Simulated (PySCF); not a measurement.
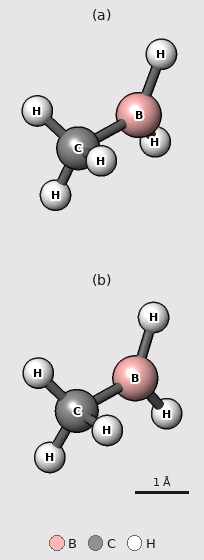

The structure of CH3BH2 before (top) and after (bottom) a relaxation, at one scale.

The picture is a ball-and-stick view, seen from a free direction.

The start comes from GFN2-xTB. Its atoms were then displaced at random by about 0.03 Å.

The calculation used PBE0-D3(BJ)/def2-SVP geometry optimisation, gas phase (PySCF). 

Question: What changed between the two?

Answer: The atom that moves furthest after the best rigid fit is an H atom (0.27 Å). By element the largest moves are H 0.27 Å, B 0.09 Å, C 0.06 Å. Among the contacts that change: B–H 1.042 → 1.212 Å, B–C 1.638 → 1.553 Å, B–H 1.262 → 1.212 Å, C–H 1.064 → 1.113 Å. Bond angles that change, for instance: B–C–H 109.3° → 102.4°, H–B–H 121.9° → 118.0°, C–B–H 116.9° → 120.7°. Among other motions, groups turn about B–C by about 20°. The energy falls by 14.9 kcal/mol in 12 geometry steps.

Run time: the PBE0-D3(BJ)/def2-SVP geometry optimisation behind this (7 atoms in its input) took 7.2 s on one thread of Arm Neoverse V1, with a peak memory of 0.25 GiB. The host was shared with other jobs.
